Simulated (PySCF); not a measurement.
# SnH3 (SMILES [SnH3]): UPBE0/SBKJC (core potential)

What is the energy change on altering one bond length of SnH3 at UPBE0/SBKJC (core potential)? The job is set up through a Python script.

The results are computed with PySCF 2.14.0.

6 further runs of the same task are left out: 6 set aside as unsound or not needed.

### Step 1. Starting point

SnH3: 4 atoms, total charge 0, spin state doublet. As SMILES, `[SnH3]`. Geometry: relaxed at PBE0-D4/def2-TZVP.

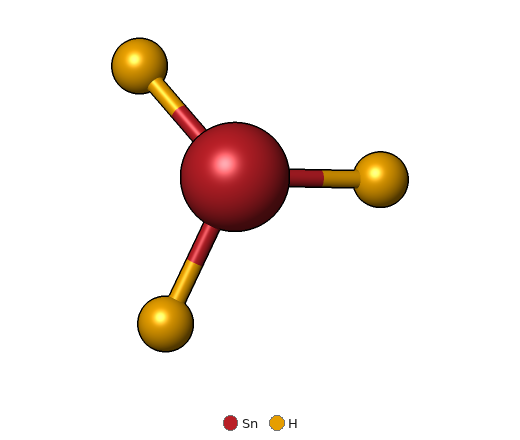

The structure, seen from a chosen angle (tin red, hydrogen amber).

### Step 2. The energy at UPBE0/SBKJC (core potential)

File calc.py:

```python
from pyscf import gto, dft

mol = gto.Mole()
mol.atom = [
    ('Sn', (0.280200, -0.211600, -0.271700)),
    ('H', (1.055200, 0.011000, 1.241700)),
    ('H', (-1.125000, -1.172200, -0.064000)),
    ('H', (-0.154900, 1.312500, -0.926300)),
]
mol.max_memory = 1860
mol.basis = 'sbkjc'
mol.verbose = 3
mol.ecp = {'Sn': 'sbkjc'}
mol.spin = 1
mol.build()

ks = dft.UKS(mol, xc='pbe0')
ks.grids.level = 5
ks.conv_tol = 1e-10
ks.kernel()
if not ks.converged:
    ks = ks.newton().run(ks.mo_coeff, ks.mo_occ)

etot = ks.e_tot
print('E(%s) = %.9f' % ('PBE0', etot))
```

The run is started by

```bash
$ OMP_NUM_THREADS=1 python calc.py
```

Standard output:

```text
converged SCF energy = -5.12152496832203  <S^2> = 0.75089505  2S+1 = 2.0008948
E(PBE0) = -5.121524968
```

Run time: 1.9 s. Hardware: 1 thread of Arm Neoverse V2, shared host; peak memory 0.17 GiB.

### Step 3. The distorted shape, same level

File calc.py:

```python
from pyscf import gto, dft

molecule = gto.M(
    atom='''
Sn     1.857264     0.507798    -0.709692
H      3.321802     0.928451     2.150219
H     -2.125942    -2.215137    -0.120942
H      1.035045     3.387929    -1.946707
''',
    ecp={'Sn': 'sbkjc'},
    basis='sbkjc',
    unit='bohr',
    charge=0,
    spin=1,
    max_memory=1860,
    verbose=3,
)

myscf = dft.UKS(molecule)
myscf.xc = 'pbe0'
myscf.conv_tol = 1e-10
myscf.grids.level = 5
myscf.kernel()
if not myscf.converged:
    myscf = myscf.newton().run(myscf.mo_coeff, myscf.mo_occ)

e_tot = myscf.e_tot
print('Final energy', e_tot)
```

The run is started by

```bash
$ OMP_NUM_THREADS=1 python calc.py
```

Standard output:

```text
converged SCF energy = -5.05800573610948  <S^2> = 0.79770737  2S+1 = 2.0471516
Final energy -5.058005736109475
```

It took 2.2 s on 1 thread of Arm Neoverse V2, shared host; peak memory 0.17 GiB.

### Step 4. Summary of results

At UPBE0/SBKJC (core potential):

| quantity | value |
| --- | --- |
| first shape: total energy | -5.12152 Eh |
| first shape: dipole moment | 0.01 D |
| first shape: HOMO energy (highest over α and β) | -6.15 eV |
| first shape: LUMO energy (lowest over α and β) | -2.88 eV |
| first shape: ⟨S²⟩ | 0.751 |
| distorted shape: total energy | -5.05801 Eh |
| distorted shape: dipole moment | 1.50 D |
| distorted shape: HOMO energy (highest over α and β) | -6.40 eV |
| distorted shape: LUMO energy (lowest over α and β) | -3.39 eV |
| distorted shape: ⟨S²⟩ | 0.798 |
| energy change with the Sn1–H3 bond stretched from 1.715 to 2.572 Å | 1.728 eV |

With the Sn1–H3 bond stretched from 1.715 to 2.572 Å the energy rises by 1.73 eV (40 kcal/mol). The first shape isn't relaxed at this level, so the change isn't measured from a minimum. Mulliken charges (first shape) run from -0.08 on H2 to +0.23 on Sn1; they depend strongly on the basis. Mulliken charges (distorted shape) run from -0.09 on H2 to +0.23 on Sn1; they depend strongly on the basis.
